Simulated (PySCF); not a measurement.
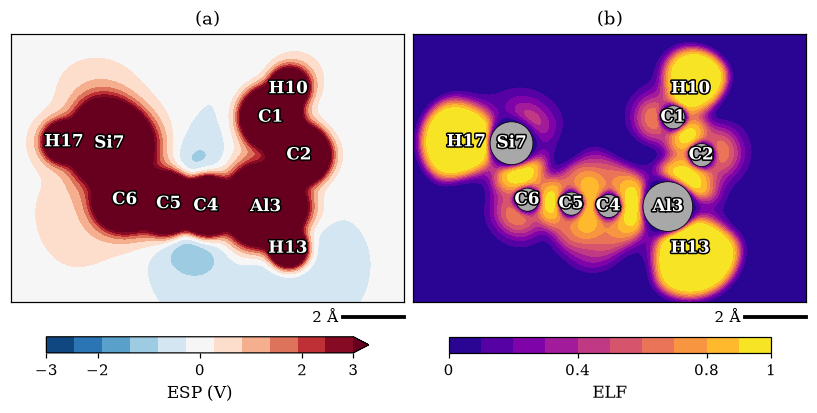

C5H11AlSi (SMILES C[CH2][AlH][C]#CC[SiH3]). (a) electrostatic potential; (b) electron localisation function on the plane of atoms C5, C6 and Si7. Grey discs cover the atomic cores in the ELF map.

Geometry: GFN2-xTB.

Level of theory: PBE0/pcSseg-1, SCF density, gas phase, non-relativistic (PySCF).

```xyz
18

C    -2.2570   -0.0568   -1.2392
C    -2.8290    1.0910   -0.3870
Al   -1.4628    1.6912    0.9607
C     0.2926    0.8927    1.0947
C     1.3813    0.3484    1.1340
C     2.6581   -0.3194    1.1501
Si    2.7300   -1.6864   -0.1895
H    -1.9783   -0.9018   -0.6092
H    -1.3577    0.2651   -1.7646
H    -2.9774   -0.4068   -1.9796
H    -3.7626    0.7469    0.0841
H    -3.1455    1.9034   -1.0592
H    -1.8431    2.8408    1.9296
H     3.4512    0.4132    0.9783
H     2.8241   -0.7564    2.1384
H     1.6819   -2.6716    0.0791
H     4.0534   -2.3112   -0.1079
H     2.5322   -1.0761   -1.5046
```

**What does the map show?**

- The plane passes through C, Al, Si and H nuclei.
- C–C (1.22 Å): the ELF peaks at about 0.85 between the atoms; a short, multiple covalent bond.
- C–Si (1.92 Å): the ELF peaks at about 0.95 between the atoms: a shared electron pair.
- C–Al (1.93 Å): the ELF peaks at about 0.95 between the atoms; a shared but strongly polarised pair.
- C–H (1.09 Å): the ELF climbs to about 1 towards the hydrogen, as it does in any bond to H (an ordinary covalent bond to hydrogen).
- C–Al (2.01 Å): the ELF peaks at about 0.95 between the atoms, as expected for a shared but strongly polarised pair.
- Outside the dense part of the molecule the potential is most negative (−1.2 V) near C4.

The PBE0/pcSseg-1 NMR shielding run behind this (18 atoms in its input) took 42 s (wall time) on one thread of Arm Neoverse V1, with a peak memory of 0.89 GiB. The host was shared with other jobs.
